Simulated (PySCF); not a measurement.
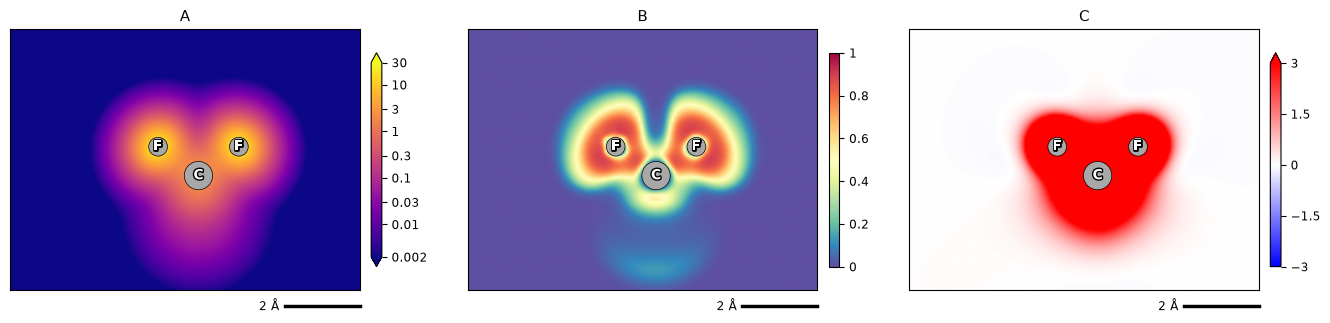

CBrF3···PH3 (SMILES FC(F)(F)Br.P): 3 fields on the plane of atoms F3, C2 and F4, with unlabelled colour scales. Grey discs cover the atomic cores.

Geometry: PBE0-D3(BJ)/def2-SVPD.

Level of theory: wB97M-D3(BJ)/def2-SVPD, SCF density, gas phase in PySCF 2.14.0.

The panels show electron density, electron localisation function and electrostatic potential in some order. Assign them.

Panel A: electron density. Panel B: electron localisation function. Panel C: electrostatic potential (strongly positive close to the atoms and fading to about zero outside). From the grid: C–F (1.32 Å): the density is about 2.5 e/Å³ at the midpoint; the ELF peaks at about 0.85 between the atoms: a shared but strongly polarised pair.

Run time: the PySCF run behind this (9 atoms in its input) needed 32 s of wall time on one thread of Intel Xeon 6975P-C, with a peak memory of 0.8 GiB. The host was shared with other jobs, which can slow a run.
